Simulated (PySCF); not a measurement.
**C₃H₇PSi: core binding energies at several levels of theory**

How much do the core binding energies of C₃H₇PSi (`C#C[Si@H](C)P`) depend on the level of theory, and what does each level cost?

Programs: PySCF 2.14.0, with density-fitted response routines of our own. Each step states its level of theory. These are calculated values for one molecule in the gas phase, unless marked as measured. Atoms count from 0, in the outputs and in this text.

## Step 1: The molecule as given

12 atoms, charge 0, multiplicity 1; geometry from: PBE0-D3(BJ)/def2-SVP.

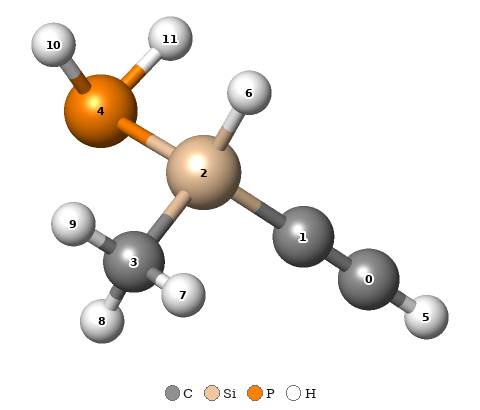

As it starts; carbon grey, silicon light orange, phosphorus orange, hydrogen white, atoms numbered.

## Step 2: Core-electron binding energies: SCAN, X2C

Job settings and geometry (Å):

```
{"job": {"kind": "xps"}, "charge": 0, "multiplicity": 1}
C      2.427155    -1.335903    -0.682562
C      1.435676    -0.796220    -0.226948
Si    -0.058094     0.040429     0.441242
C     -1.606632    -0.719012    -0.291397
P      0.083964     2.211892    -0.196864
H      3.303584    -1.814264    -1.083673
H     -0.046861    -0.114697     1.927761
H     -1.669934    -1.787245    -0.033817
H     -1.596242    -0.625472    -1.387803
H     -2.507361    -0.216047     0.093049
H     -0.900803     2.637949     0.750058
H      1.175459     2.491323     0.681772
```

Method: delta-SCF UKS SCAN, pcX-2 on the ionised atom, pcseg-1 elsewhere, spin-free X2C.

Command:

```sh
$ OMP_NUM_THREADS=1 python probes_run.py task.json out
```

This one command runs all jobs of the session in turn.

What it wrote:

```text
ground state, core basis on atom 0 (C), 144 functions
  cycle   1  E = -750.49758099  |g| = 5.43e-01
  cycle   2  E = -750.43308945  |g| = 6.98e-01
  cycle   3  E = -750.56512614  |g| = 2.28e-01
  cycle   4  E = -750.57856262  |g| = 5.21e-02
  cycle   5  E = -750.57929859  |g| = 1.19e-02
  cycle   6  E = -750.57934280  |g| = 3.14e-03
  cycle   7  E = -750.57934268  |g| = 1.57e-03
  cycle   8  E = -750.57934415  |g| = 2.07e-04
  E(ground) = -750.63791370 Eh
hole in C 1s of atom 0
  cycle   1  E = -739.32333388  |g| = 1.50e+00
  cycle   2  E = -735.68817192  |g| = 2.50e+00
  cycle   3  E = -739.46416759  |g| = 7.75e-01
  cycle   4  E = -739.65063470  |g| = 7.29e-01
  cycle   5  E = -739.86253854  |g| = 2.97e-01
  cycle   6  E = -739.90629006  |g| = 5.75e-02
  cycle   7  E = -739.90851242  |g| = 2.07e-02
  cycle   8  E = -739.90902098  |g| = 1.04e-02
  cycle   9  E = -739.90922026  |g| = 7.17e-03
  cycle  10  E = -739.90934241  |g| = 4.34e-03
  cycle  11  E = -739.90938180  |g| = 2.21e-03
  cycle  12  E = -739.90938727  |g| = 1.01e-03
  cycle  13  E = -739.90938792  |g| = 4.14e-04
  E(ion) = -739.96683875 Eh   <S^2> = 0.8502   hole on atom = 1.000   binding energy = 290.375 eV
ground state, core basis on atom 1 (C), 144 functions
  cycle   1  E = -750.57996064  |g| = 6.52e-02
  cycle   2  E = -750.57781911  |g| = 9.58e-02
  cycle   3  E = -750.57958046  |g| = 4.97e-02
  cycle   4  E = -750.58024880  |g| = 5.73e-03
  cycle   5  E = -750.58025915  |g| = 6.73e-04
  cycle   6  E = -750.58025759  |g| = 1.62e-04
  E(ground) = -750.63852105 Eh
hole in C 1s of atom 1
  cycle   1  E = -739.33848921  |g| = 1.51e+00
  cycle   2  E = -736.68261200  |g| = 2.31e+00
  cycle   3  E = -739.58755807  |g| = 6.34e-01
  cycle   4  E = -739.70667507  |g| = 6.46e-01
  cycle   5  E = -739.88566887  |g| = 2.44e-01
  cycle   6  E = -739.91293662  |g| = 6.61e-02
  cycle   7  E = -739.91619294  |g| = 1.86e-02
  cycle   8  E = -739.91678153  |g| = 1.08e-02
  cycle   9  E = -739.91710943  |g| = 7.68e-03
  cycle  10  E = -739.91728363  |g| = 5.05e-03
  cycle  11  E = -739.91732727  |g| = 2.59e-03
  cycle  12  E = -739.91733517  |g| = 1.09e-03
  cycle  13  E = -739.91733810  |g| = 4.35e-04
  E(ion) = -739.97423247 Eh   <S^2> = 0.8719   hole on atom = 1.000   binding energy = 290.190 eV
ground state, core basis on atom 2 (Si), 155 functions
  cycle   1  E = -750.67200199  |g| = 2.88e-01
  cycle   2  E = -750.67054356  |g| = 8.58e-02
  cycle   3  E = -750.66046089  |g| = 2.07e-01
  cycle   4  E = -750.67228983  |g| = 1.65e-02
  cycle   5  E = -750.67233889  |g| = 2.56e-03
  cycle   6  E = -750.67233933  |g| = 3.83e-04
  E(ground) = -750.68859510 Eh
hole in Si 1s of atom 2
  cycle   1  E = -681.73051913  |g| = 4.35e+00
  cycle   2  E = -681.27878810  |g| = 2.37e+00
  cycle   3  E = -681.36290314  |g| = 1.46e+00
  cycle   4  E = -682.49423683  |g| = 7.29e-01
  cycle   5  E = -682.73814604  |g| = 3.29e-01
  cycle   6  E = -682.79843848  |g| = 5.99e-02
  cycle   7  E = -682.80080347  |g| = 1.94e-02
  cycle   8  E = -682.80106301  |g| = 7.21e-03
  cycle   9  E = -682.80109712  |g| = 1.95e-03
  cycle  10  E = -682.80110022  |g| = 6.21e-04
  cycle  11  E = -682.80110007  |g| = 3.26e-04
  E(ion) = -682.82622543 Eh   <S^2> = 0.7524   hole on atom = 1.000   binding energy = 1846.629 eV
hole in Si 2p of atom 2
  cycle   1  E = -746.39027855  |g| = 1.24e+00
  cycle   2  E = -745.77208032  |g| = 1.44e+00
  cycle   3  E = -746.38940530  |g| = 7.48e-01
  cycle   4  E = -746.67948977  |g| = 2.98e-01
  cycle   5  E = -746.72062230  |g| = 1.05e-01
  cycle   6  E = -746.72737669  |g| = 1.94e-02
  cycle   7  E = -746.72760955  |g| = 6.48e-03
  cycle   8  E = -746.72763444  |g| = 2.45e-03
  cycle   9  E = -746.72763850  |g| = 7.80e-04
  cycle  10  E = -746.72763888  |g| = 3.85e-04
  E(ion) = -746.75584766 Eh   <S^2> = 0.7521   hole on atom = 1.003   binding energy = 107.016 eV
  2p3/2 = 106.789 eV   2p1/2 = 107.413 eV
ground state, core basis on atom 3 (C), 144 functions
  cycle   1  E = -750.57592479  |g| = 5.94e-02
  cycle   2  E = -750.57587439  |g| = 2.49e-02
  cycle   3  E = -750.57590498  |g| = 2.25e-02
  cycle   4  E = -750.57602746  |g| = 9.62e-03
  cycle   5  E = -750.57605273  |g| = 1.45e-03
  cycle   6  E = -750.57605171  |g| = 2.54e-04
  E(ground) = -750.63348867 Eh
hole in C 1s of atom 3
  cycle   1  E = -739.33649790  |g| = 1.50e+00
  cycle   2  E = -738.67620965  |g| = 1.77e+00
  cycle   3  E = -739.81947352  |g| = 4.17e-01
  cycle   4  E = -739.76660286  |g| = 4.84e-01
  cycle   5  E = -739.90442060  |g| = 8.45e-02
  cycle   6  E = -739.90783309  |g| = 2.77e-02
  cycle   7  E = -739.90831296  |g| = 5.69e-03
  cycle   8  E = -739.90833792  |g| = 2.13e-03
  cycle   9  E = -739.90834224  |g| = 9.15e-04
  cycle  10  E = -739.90834422  |g| = 5.19e-04
  cycle  11  E = -739.90834316  |g| = 1.80e-04
  E(ion) = -739.96470854 Eh   <S^2> = 0.7676   hole on atom = 1.000   binding energy = 290.312 eV
ground state, core basis on atom 4 (P), 155 functions
  cycle   1  E = -750.68882243  |g| = 3.40e-01
  cycle   2  E = -750.68866863  |g| = 3.84e-02
  cycle   3  E = -750.68810863  |g| = 5.86e-02
  cycle   4  E = -750.68909869  |g| = 1.77e-02
  cycle   5  E = -750.68917804  |g| = 5.83e-03
  cycle   6  E = -750.68918462  |g| = 5.61e-04
  cycle   7  E = -750.68918558  |g| = 1.24e-04
  E(ground) = -750.71685038 Eh
hole in P 1s of atom 4
  cycle   1  E = -670.53376628  |g| = 4.72e+00
  cycle   2  E = -667.70774272  |g| = 2.87e+00
  cycle   3  E = -654.99149951  |g| = 3.40e+00
  cycle   4  E = -671.56581585  |g| = 4.41e-01
  cycle   5  E = -671.36691425  |g| = 7.47e-01
  cycle   6  E = -671.66240542  |g| = 2.23e-01
  cycle   7  E = -671.68733164  |g| = 5.01e-02
  cycle   8  E = -671.68871305  |g| = 1.12e-02
  cycle   9  E = -671.68876741  |g| = 5.88e-03
  cycle  10  E = -671.68878860  |g| = 9.58e-04
  cycle  11  E = -671.68878975  |g| = 2.73e-04
  E(ion) = -671.71734710 Eh   <S^2> = 0.7520   hole on atom = 1.000   binding energy = 2149.686 eV
hole in P 2p of atom 4
  cycle   1  E = -745.27145946  |g| = 1.38e+00
  cycle   2  E = -743.06291319  |g| = 1.87e+00
  cycle   3  E = -744.66994705  |g| = 1.15e+00
  cycle   4  E = -745.63991475  |g| = 1.98e-01
  cycle   5  E = -745.62917996  |g| = 2.54e-01
  cycle   6  E = -745.65917122  |g| = 1.08e-01
  cycle   7  E = -745.66529428  |g| = 2.71e-02
  cycle   8  E = -745.66571713  |g| = 6.49e-03
  cycle   9  E = -745.66574332  |g| = 1.89e-03
  cycle  10  E = -745.66574433  |g| = 9.82e-04
  cycle  11  E = -745.66574599  |g| = 3.28e-04
  E(ion) = -745.70509606 Eh   <S^2> = 0.7537   hole on atom = 1.002   binding energy = 136.377 eV
  2p3/2 = 136.144 eV   2p1/2 = 137.035 eV
```

It took 44 s on 1 thread of Arm Neoverse V1, shared host; peak memory 0.57 GiB.

Binding energies by hole, beside the orbital energy of the ground state; the difference holds orbital relaxation and, for a density functional, its self-interaction error:

```csv
hole,stands for,environment,ΔSCF (eV; 2p as the shell's mean),−ε (eV),⟨S²⟩
C1s on C0,C0,terminal alkyne carbon,290.37 (doubtful),273.9,0.850
C1s on C1,C1,alkyne carbon,290.19 (doubtful),273.5,0.872
Si1s on Si2,Si2,"silicon bonded to 2 C, P, H",1846.63,1793.8,0.752
Si2p on Si2,Si2,"silicon bonded to 2 C, P, H",107.00,96.6,0.752
C1s on C3,C3,methyl carbon bonded to Si,290.31,273.5,0.768
P1s on P4,P4,"phosphorus bonded to Si, 2 H",2149.69,2092.6,0.752
P2p on P4,P4,"phosphorus bonded to Si, 2 H",136.44,125.6,0.754
```

Doubtful: the ion did not converge, its hole moved, or its ⟨S²⟩ is well above 0.75.

With the spin-orbit splitting: Si2 2p3/2 106.79, 2p1/2 107.41 eV; P4 2p3/2 136.14, 2p1/2 137.03 eV. The table gives each 2p level as the mean over the whole 2p shell (two parts 2p3/2, one part 2p1/2), which differs a little from the single hole in the log.

## Step 3: X-ray photoelectron lines: B3LYP, X2C

The job, as its differences from that of step 2:

```diff
@@ -1,2 +1,2 @@
-{"job": {"kind": "xps"}, "charge": 0, "multiplicity": 1}
+{"job": {"kind": "xps", "xc": "B3LYP"}, "charge": 0, "multiplicity": 1}
 C      2.427155    -1.335903    -0.682562
```

Method: delta-SCF UKS B3LYP, pcX-2 on the ionised atom, pcseg-1 elsewhere, spin-free X2C.

What it wrote:

```text
ground state, core basis on atom 0 (C), 144 functions
  cycle   1  E = -750.63069903  |g| = 4.50e-01
  cycle   2  E = -750.61195337  |g| = 5.11e-01
  cycle   3  E = -750.68305190  |g| = 9.66e-02
  cycle   4  E = -750.68473569  |g| = 5.36e-02
  cycle   5  E = -750.68546543  |g| = 8.35e-03
  cycle   6  E = -750.68548482  |g| = 2.15e-03
  cycle   7  E = -750.68548791  |g| = 4.15e-04
  E(ground) = -750.68503593 Eh
hole in C 1s of atom 0
  cycle   1  E = -739.43312180  |g| = 1.51e+00
  cycle   2  E = -736.52554648  |g| = 2.42e+00
  cycle   3  E = -739.71859854  |g| = 6.21e-01
  cycle   4  E = -739.86050086  |g| = 5.56e-01
  cycle   5  E = -739.98623139  |g| = 2.13e-01
  cycle   6  E = -740.00701410  |g| = 3.39e-02
  cycle   7  E = -740.00779052  |g| = 1.03e-02
  cycle   8  E = -740.00790546  |g| = 4.58e-03
  cycle   9  E = -740.00793411  |g| = 2.80e-03
  cycle  10  E = -740.00795240  |g| = 1.50e-03
  cycle  11  E = -740.00795982  |g| = 6.59e-04
  cycle  12  E = -740.00796045  |g| = 1.74e-04
  E(ion) = -740.00754033 Eh   <S^2> = 0.7850   hole on atom = 1.000   binding energy = 290.549 eV
ground state, core basis on atom 1 (C), 144 functions
  cycle   1  E = -750.68591962  |g| = 4.58e-02
  cycle   2  E = -750.68534052  |g| = 5.22e-02
  cycle   3  E = -750.68577342  |g| = 3.24e-02
  cycle   4  E = -750.68604199  |g| = 3.22e-03
  cycle   5  E = -750.68604299  |g| = 1.76e-04
  E(ground) = -750.68550404 Eh
hole in C 1s of atom 1
  cycle   1  E = -739.44968148  |g| = 1.51e+00
  cycle   2  E = -737.41544529  |g| = 2.18e+00
  cycle   3  E = -739.82295772  |g| = 4.95e-01
  cycle   4  E = -739.94581031  |g| = 3.71e-01
  cycle   5  E = -740.00131351  |g| = 1.76e-01
  cycle   6  E = -740.01569614  |g| = 4.22e-02
  cycle   7  E = -740.01684295  |g| = 7.70e-03
  cycle   8  E = -740.01693716  |g| = 3.66e-03
  cycle   9  E = -740.01697943  |g| = 2.36e-03
  cycle  10  E = -740.01700162  |g| = 1.11e-03
  cycle  11  E = -740.01700267  |g| = 4.67e-04
  E(ion) = -740.01652319 Eh   <S^2> = 0.7865   hole on atom = 1.000   binding energy = 290.318 eV
ground state, core basis on atom 2 (Si), 155 functions
  cycle   1  E = -750.75005475  |g| = 1.65e-01
  cycle   2  E = -750.75012961  |g| = 3.83e-02
  cycle   3  E = -750.75018636  |g| = 2.37e-02
  cycle   4  E = -750.75028732  |g| = 6.20e-03
  cycle   5  E = -750.75029594  |g| = 2.75e-03
  cycle   6  E = -750.75029807  |g| = 1.96e-04
  E(ground) = -750.75008279 Eh
hole in Si 1s of atom 2
  cycle   1  E = -681.84712441  |g| = 4.39e+00
  cycle   2  E = -681.77498621  |g| = 2.20e+00
  cycle   3  E = -682.08573120  |g| = 1.18e+00
  cycle   4  E = -682.72046790  |g| = 6.30e-01
  cycle   5  E = -682.91093200  |g| = 2.25e-01
  cycle   6  E = -682.93803323  |g| = 2.94e-02
  cycle   7  E = -682.93858339  |g| = 7.97e-03
  cycle   8  E = -682.93862452  |g| = 2.21e-03
  cycle   9  E = -682.93862731  |g| = 5.74e-04
  cycle  10  E = -682.93862661  |g| = 1.79e-04
  E(ion) = -682.93842794 Eh   <S^2> = 0.7519   hole on atom = 1.000   binding energy = 1845.249 eV
hole in Si 2p of atom 2
  cycle   1  E = -746.47817467  |g| = 1.24e+00
  cycle   2  E = -746.15503344  |g| = 1.26e+00
  cycle   3  E = -746.63742725  |g| = 5.68e-01
  cycle   4  E = -746.79635121  |g| = 2.17e-01
  cycle   5  E = -746.81802854  |g| = 6.64e-02
  cycle   6  E = -746.82057539  |g| = 9.93e-03
  cycle   7  E = -746.82063946  |g| = 1.95e-03
  cycle   8  E = -746.82064208  |g| = 7.09e-04
  cycle   9  E = -746.82064205  |g| = 2.76e-04
  E(ion) = -746.82045400 Eh   <S^2> = 0.7522   hole on atom = 1.002   binding energy = 106.931 eV
  2p3/2 = 106.749 eV   2p1/2 = 107.369 eV
ground state, core basis on atom 3 (C), 144 functions
  cycle   1  E = -750.68213177  |g| = 4.25e-02
  cycle   2  E = -750.68211805  |g| = 1.59e-02
  cycle   3  E = -750.68212652  |g| = 1.49e-02
  cycle   4  E = -750.68218560  |g| = 5.00e-03
  cycle   5  E = -750.68219066  |g| = 6.56e-04
  cycle   6  E = -750.68219179  |g| = 9.45e-05
  E(ground) = -750.68163284 Eh
hole in C 1s of atom 3
  cycle   1  E = -739.44625484  |g| = 1.51e+00
  cycle   2  E = -738.95832495  |g| = 1.70e+00
  cycle   3  E = -739.96806480  |g| = 3.01e-01
  cycle   4  E = -739.96421363  |g| = 2.91e-01
  cycle   5  E = -740.01004253  |g| = 4.63e-02
  cycle   6  E = -740.01108985  |g| = 1.23e-02
  cycle   7  E = -740.01118931  |g| = 2.08e-03
  cycle   8  E = -740.01119239  |g| = 7.81e-04
  cycle   9  E = -740.01119347  |g| = 3.09e-04
  E(ion) = -740.01061116 Eh   <S^2> = 0.7597   hole on atom = 1.000   binding energy = 290.373 eV
ground state, core basis on atom 4 (P), 155 functions
  cycle   1  E = -750.77631337  |g| = 1.92e-01
  cycle   2  E = -750.77641370  |g| = 3.22e-02
  cycle   3  E = -750.77642144  |g| = 1.99e-02
  cycle   4  E = -750.77645964  |g| = 1.16e-02
  cycle   5  E = -750.77649433  |g| = 2.34e-03
  cycle   6  E = -750.77649511  |g| = 2.67e-04
  E(ground) = -750.77613884 Eh
hole in P 1s of atom 4
  cycle   1  E = -670.69307928  |g| = 4.76e+00
  cycle   2  E = -669.36304098  |g| = 2.51e+00
  cycle   3  E = -662.82482766  |g| = 2.69e+00
  cycle   4  E = -671.77767430  |g| = 3.16e-01
  cycle   5  E = -671.80398448  |g| = 2.53e-01
  cycle   6  E = -671.84018333  |g| = 2.98e-02
  cycle   7  E = -671.84054291  |g| = 1.57e-02
  cycle   8  E = -671.84066065  |g| = 5.65e-03
  cycle   9  E = -671.84067107  |g| = 3.73e-03
  cycle  10  E = -671.84067704  |g| = 5.11e-04
  cycle  11  E = -671.84067867  |g| = 1.50e-04
  E(ion) = -671.84037097 Eh   <S^2> = 0.7518   hole on atom = 1.000   binding energy = 2147.952 eV
hole in P 2p of atom 4
  cycle   1  E = -745.38477954  |g| = 1.37e+00
  cycle   2  E = -745.27211351  |g| = 1.16e+00
  cycle   3  E = -745.72407269  |g| = 2.69e-01
  cycle   4  E = -745.74902048  |g| = 1.99e-01
  cycle   5  E = -745.76608204  |g| = 9.07e-02
  cycle   6  E = -745.77054709  |g| = 1.09e-02
  cycle   7  E = -745.77061321  |g| = 1.93e-03
  cycle   8  E = -745.77061474  |g| = 7.69e-04
  cycle   9  E = -745.77061487  |g| = 2.14e-04
  E(ion) = -745.77026344 Eh   <S^2> = 0.7524   hole on atom = 1.002   binding energy = 136.217 eV
  2p3/2 = 135.982 eV   2p1/2 = 136.867 eV
```

Run time: 53 s. Hardware: 1 thread of Arm Neoverse V1, shared host; peak memory 0.63 GiB.

The holes in one table. −ε is the ground-state orbital energy:

```csv
hole,stands for,environment,ΔSCF (eV; 2p as the shell's mean),−ε (eV),⟨S²⟩
C1s on C0,C0,terminal alkyne carbon,290.55,277.3,0.785
C1s on C1,C1,alkyne carbon,290.32,276.8,0.787
Si1s on Si2,Si2,"silicon bonded to 2 C, P, H",1845.25,1803.3,0.752
Si2p on Si2,Si2,"silicon bonded to 2 C, P, H",106.96,99.2,0.752
C1s on C3,C3,methyl carbon bonded to Si,290.37,276.8,0.760
P1s on P4,P4,"phosphorus bonded to Si, 2 H",2147.95,2102.1,0.752
P2p on P4,P4,"phosphorus bonded to Si, 2 H",136.28,127.8,0.752
```

With the spin-orbit splitting: Si2 2p3/2 106.75, 2p1/2 107.37 eV; P4 2p3/2 135.98, 2p1/2 136.87 eV. The table gives each 2p level as the mean over the whole 2p shell (two parts 2p3/2, one part 2p1/2), which differs a little from the single hole in the log.

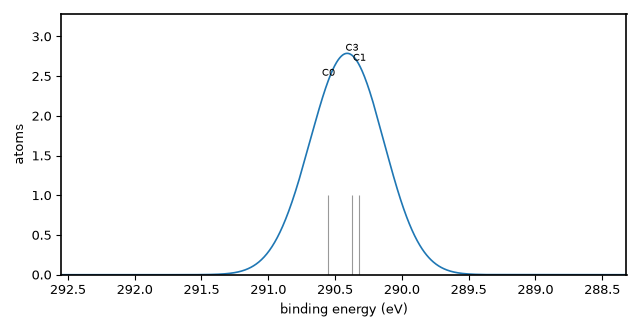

The C1s photoelectron lines, weighted by the number of atoms. Lines are broadened to a width of 0.60 eV (Gaussian).

(Continued in part 2 of 4.)
